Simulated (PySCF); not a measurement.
## HCl: a changed input and its effect

System: HCl.
Method of the first run: RKS PBE0-D4/def2-TZVPP, density fitting (PySCF 2.14.0).

The geometry comes from this level: PBE0-D4/def2-TZVP. Text and figures count atoms from 1; the logs count them from 0 in places.

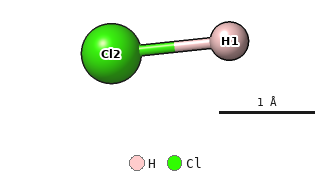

**Figure 1.** The structure as given in the input (ball-and-stick view, seen at a tilt; atoms are numbered from 1 in the order of the input). Bond lengths as drawn: Cl–H 1.28 Å.

**Input, the first run**
```python
import json, numpy as np
from pyscf import gto, scf, dft, mp, cc
EV, BOHR = 27.211386245988, 0.529177210903
mol = gto.M(atom="""
H 0.691122 1.189819 1.091733
Cl 1.192659 2.336129 1.356138
""", basis="def2-tzvpp", charge=0, spin=0, max_memory=8670, verbose=0)
def mean_field(mol, dm=None):
    mf = dft.RKS(mol, xc="pbe0").density_fit()
    mf.conv_tol = 1e-9; mf.grids.level = 4
    mf.kernel(dm0=dm)
    if not mf.converged: mf = mf.newton().run(mf.mo_coeff, mf.mo_occ)
    assert mf.converged
    return mf
def d4(mol):
    from pyscf.dispersion.dftd4 import DFTD4Dispersion
    real = gto.M(atom=[(mol.atom_pure_symbol(i), mol.atom_coord(i)) for i in range(2)], unit='B', charge=mol.charge, spin=None, basis='def2-svp', verbose=0)
    r = DFTD4Dispersion(real, xc="pbe0", atm=True).get_dispersion(grad=True); return r["energy"], r["gradient"]
def energy_and_gradient(mol, dm=None):
    mf = mean_field(mol, dm); e, g = d4(mol)
    return mf, (mf.e_tot + e) * EV, (mf.nuc_grad_method().kernel()[:2] + g) * EV / BOHR
out = {}
mf = mean_field(mol); e = d4(mol)[0]
out.update(energy=(mf.e_tot + e) * EV, converged=True, dispersion=e * EV)
out['s2'] = mf.spin_square()[0]; out['nelec'] = mol.nelec
print(f"Total energy {out['energy']:.6f} eV, <S^2> {out['s2']:.4f}")
json.dump(out, open("out.json", "w"), default=float)
```

Launched with:
```bash
OMP_NUM_THREADS=4 python run.py
```

Hardware: 4 threads of Arm Neoverse V2, 108 GiB of memory available, shared host.

**Output (the first run)**
```
Total energy -12535.350929 eV, <S^2> 0.0000
```

For the second run the input was changed thus:
```diff
-    mf = dft.RKS(mol, xc="pbe0").density_fit()
+    mf = dft.RKS(mol, xc="pbe").density_fit()
-    r = DFTD4Dispersion(real, xc="pbe0", atm=True).get_dispersion(grad=True); return r["energy"], r["gradient"]
+    r = DFTD4Dispersion(real, xc="pbe", atm=True).get_dispersion(grad=True); return r["energy"], r["gradient"]
```

Predict how the results change.

The total energies belong to different models, so their difference says nothing on which is more stable or more accurate. The functional changes from PBE0 to PBE.

**Output (the second run)**
```
Total energy -12534.317813 eV, <S^2> 0.0000
```

**The two runs side by side**

```tsv
quantity	the first run	the second run
outcome	converged	converged
total energy (hartree)	−460.665650	−460.627684
basis functions	56	56
wall time (shared host)	1 s	1.1 s
```
